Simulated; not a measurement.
Si$_{2}$NH$_{7}$S: single-point calculation

System: Si$_{2}$NH$_{7}$S, SMILES N[SiH2][SiH2]S.
Method: UKS wPBEh/LANL2DZ.

The geometry comes from this level: PBE0-D4/def2-TZVP.

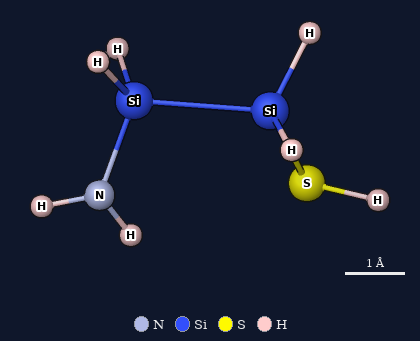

Figure 1. The input geometry (ball-and-stick view, seen at a tilt). Bond lengths as drawn: H–N 1.01 Å, H–S 1.34 Å, H–Si 1.49 to 1.50 Å, N–Si 1.72 Å, Si–Si 2.34 Å and S–Si 2.15 Å.

Input:
```yaml
crystal:
  periodic: [false, false, false]
  atoms:
    - {symbol: N, position_ang: [-1.042321, 1.619908, 0.049759]}
    - {symbol: Si, position_ang: [0.311972, 0.955267, -0.775124]}
    - {symbol: Si, position_ang: [0.847345, -1.024358, 0.352434]}
    - {symbol: S, position_ang: [-1.002756, -2.122494, 0.399746]}
    - {symbol: H, position_ang: [-1.422451, 2.514601, -0.213693]}
    - {symbol: H, position_ang: [-1.762802, 1.002163, 0.388772]}
    - {symbol: H, position_ang: [0.105819, 0.636426, -2.222105]}
    - {symbol: H, position_ang: [1.444837, 1.918936, -0.713973]}
    - {symbol: H, position_ang: [1.297282, -0.763628, 1.746058]}
    - {symbol: H, position_ang: [1.914472, -1.798073, -0.339586]}
    - {symbol: H, position_ang: [-0.626099, -2.995848, 1.348411]}
basis:
  gaussian: {orbitals: LANL2DZ}
magnetization: {spin_polarized: true, initial_magnetization: 0}
hamiltonian: {xc: {name: wPBEh}}
```

Command:
```bash
dft run in.yaml --threads 4 --pin off --events-out ev --progress --plain --max-ram 10444MiB
```

Log:
```
Error: [file] can't be read: No such file or directory (os error 2)
```

Outcome:

| quantity | value |
| --- | --- |
| outcome | refused by the program |
| hardware | 4 threads of AMD EPYC, 23 GiB of memory available, shared host |

Diagnosis:

The input was spoiled on purpose: basis. The program refused the input: “[file] can't be read: No such file or directory (os error 2)”

The run behind this (11 atoms in its input) lasted 0.05 s of wall time on 4 threads of AMD EPYC 7B13. The machine was shared with other jobs. The program was a development build.
